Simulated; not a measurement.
# A series of single points on Ba

System: Ba (Fm-3m, 1 atom in the cell).
Method: DFT r2SCAN, scalar-relativistic, plane waves, PAW, no spin polarisation.

The 5 runs differ only in the geometry, by an even scaling of the cell at fixed fractional positions. The structure was built on a prototype by a generator; it need not be a known phase.

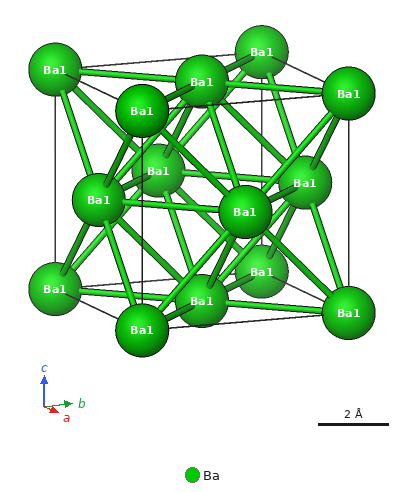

Figure 1. The structure of run 3 (ball-and-stick view of the cell 4 times as large as that of the calculation, set on its symmetry axes, seen slightly off an axis; atoms are numbered from 1 in the order of the input).

### Input of run 3
```yaml
crystal:
  lattice:
    - [0.0, 3.2285882323, 3.2285882323]
    - [3.2285882323, 0.0, 3.2285882323]
    - [3.2285882323, 3.2285882323, 0.0]
  atoms:
    - { symbol: Ba, position: [0.0, 0.0, 0.0] }
basis:
  ecutwfc: 500
  ecutrho_ratio: 4
kpoints:
  mp_grid: { grid: [10, 10, 10] }
hamiltonian:
  xc: r2scan
scf:
  occupations: { method: gaussian, width: 0.05 }
output:
  forces: true
  stress: true
  eigenvalues: true
```

Command:
```bash
dft run input.yaml --threads 4 --pin off --max-ram 9216MiB --backend cpu --events-out ev --progress --plain --runs-dir out
```

Lattice vectors (Å) and fractional positions of run 3:
```
   0.000000    3.228588    3.228588
   3.228588    0.000000    3.228588
   3.228588    3.228588    0.000000
Ba  0.000000  0.000000  0.000000
```

Run 2 differs from it as follows:
```diff
-    - [0.0, 3.2285882323, 3.2285882323]
-    - [3.2285882323, 0.0, 3.2285882323]
-    - [3.2285882323, 3.2285882323, 0.0]
+    - [0.0, 3.1623849023, 3.1623849023]
+    - [3.1623849023, 0.0, 3.1623849023]
+    - [3.1623849023, 3.1623849023, 0.0]
```

### Results, with one run withheld

| run | volume per atom (Å³) | free energy per atom, from the lowest run given (meV) | pressure (GPa) |
| --- | --- | --- | --- |
| 1 | 63.000 | 8.65 | 0.60 |
| 2 | 63.252 | ? | ? |
| 3 | 67.308 | 0.03 | 0.03 |
| 4 | 67.560 | 0.00 | 0.00 |
| 5 | 69.839 | 1.95 | −0.27 |

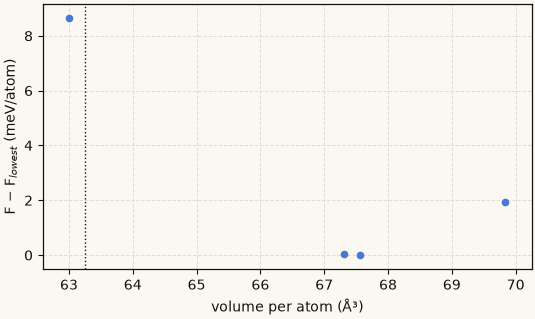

Figure 2. Free energy per atom of the runs given; the dotted line marks run 2.

Fit the runs given and predict run 2.

A quadratic polynomial in V^(−2/3) (the Birch–Murnaghan form), fitted to the 4 runs given, misses them by at most 0.01 meV per atom. With x = V^(−2/3) − 0.06071 Å⁻², it reads F = 0.17389 + 844.33 x + 1.0679e+06 x² (meV per atom). At run 2 it gives 7.66 meV per atom, and the run itself gives 7.73. The slope of the fit gives a pressure −dF/dV of 0.61 GPa there, and the run prints 0.57 GPa. The fit has its minimum at 67.510 Å³ per atom, where V d²F/dV² gives 8.2 GPa: the bulk modulus at this level, since symmetry fixes the shape and the positions.

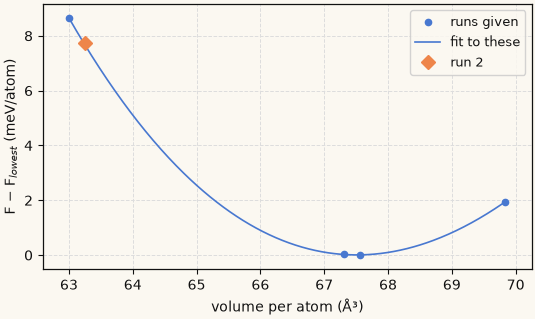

Figure 3. The fit and the withheld run.

### Output, shortened to warnings, some set-up lines, iterations and results (run 2)
```
Basis set: ecut = 500 eV, 1639 PW (Γ), exchange–correlation on 144×144×144 points (64 copies of the dense FFT grid, shifted against one another)
Symmetry: 48 space group operations
k-points: 47 of 1000
Initial density: superposition of atomic densities (neutral atoms: chi_scale 0, normalization atom), corrected by the library's trained network
[...]
SCF iter   1: F=—  HF=-5964.368245 eV  |F-HF|=—  |Δ(HF+E_count)|=         —  Δρ=3.34e-3  dr2=1.54e-2  dr2_τ=1.04e-3  ethr=1.77e-3  ⟨swp⟩=7.6  Hψ=4175  notcnv=0
SCF iter   2: F=—  HF=-5964.419904 eV  |F-HF|=—  |Δ(HF+E_count)|=   5.17e-2  Δρ=2.67e-3  dr2=1.08e-2  dr2_τ=1.46e-4  ethr=1.54e-4  ⟨swp⟩=2.3  Hψ=1162  notcnv=0
SCF iter   3: F=—  HF=-5964.419166 eV  |F-HF|=—  |Δ(HF+E_count)|=   7.38e-4  Δρ=7.17e-4  dr2=8.20e-4  dr2_τ=1.50e-5  ethr=1.08e-4  ⟨swp⟩=2.9  Hψ=785  notcnv=0
SCF iter   4: F=—  HF=-5964.419244 eV  |F-HF|=—  |Δ(HF+E_count)|=   7.87e-5  Δρ=1.05e-4  dr2=7.27e-6  dr2_τ=1.14e-6  ethr=8.20e-6  ⟨swp⟩=2.0  Hψ=778  notcnv=0
SCF iter   5: F=—  HF=-5964.419266 eV  |F-HF|=—  |Δ(HF+E_count)|=   2.16e-5  Δρ=3.29e-5  dr2=8.44e-7  dr2_τ=2.48e-8  ethr=7.27e-8  ⟨swp⟩=2.0  Hψ=662  notcnv=0
SCF iter   6: F=—  HF=-5964.419267 eV  |F-HF|=—  |Δ(HF+E_count)|=   1.04e-6  Δρ=1.11e-5  dr2=1.39e-7  dr2_τ=1.64e-9  ethr=1.00e-9  ⟨swp⟩=7.3  Hψ=2774  notcnv=0
SCF iter   7: F=-5964.419267 eV  HF=-5964.419267 eV  |F-HF|=4.97e-10  |Δ(HF+E_count)|=   1.72e-8  Δρ=2.08e-6  dr2=5.38e-9  dr2_τ=3.75e-11  ethr=1.00e-9  ⟨swp⟩=5.0  Hψ=1869  …
SCF 1 converged in 7 iterations: F = -5964.419267 eV  dr2 = 5.38e-9
SCF converged after 7 iterations
Free energy (F): -5964.419267 eV
Harris-Foulkes:  -5964.419267 eV  (|F-HF|=4.97e-10)
Internal energy: -5964.417167 eV  (E = F + TS)
E sigma→0 (E₀):  -5964.418217 eV
Entropy (-TS):   -0.002100 eV (-2.100 meV/atom)
Fermi energy:    5.911159 eV
--- Per-component energies (eV) ---
  E_band       = -90.317109
  E_kinetic    = 166.355626
  E_local      = -376.657065  (includes V_loc(G=0)·N_el)
  E_nonlocal   = 55.876593
  E_hartree    = 118.500669
  E_xc         = -155.032613
  E_vxc        = -144.752174  (∫ρ·V_xc dr)
  E_paw        = -5251.611493  (= ΣΔE_a)
  E_vpaw       = -35.328975  (= ΣTr[D̂ρ^β])
  E_aug_tail   = -0.000001  (compensation charges beyond the density's cutoff)
  E_vtau       = 7.187549  (kinetic-family band-sum trace: ∫τ·v_τ [+ j·A + Jᵃ·Aᵃ] dr)
  E_ewald      = -521.919299
  E_core_change = 0.070416  (= ΣΔE_core)
  E_smearing   = -0.002100  (= −TS)
  E_closure    = -0.000000  (closes the sum)
  Σ components = -5964.419267   (vs F -5964.419267, Δ=0.00e0)
--- Forces (eV/Å), atoms counted from 1 ---
  atom   1  Ba     0.00000000     0.00000000     0.00000000
  max |Σ_I F_I| component: 3.60e-33 eV/Å
--- Stress (GPa, compression-positive) ---
        0.567872       0.000000      -0.000000
        0.000000       0.567872       0.000000
        0.000000      -0.000000       0.567872
  P = ⅓ Tr σ = 0.5679 GPa (5.679 kbar)
```

Cost: 5 timed runs behind this (r2SCAN single point) needed 5.7 to 6.7 s of wall time each (median 6.3 s), on 4 threads of AMD EPYC (Zen 3). The hosts were shared with other jobs. The program was a development build.
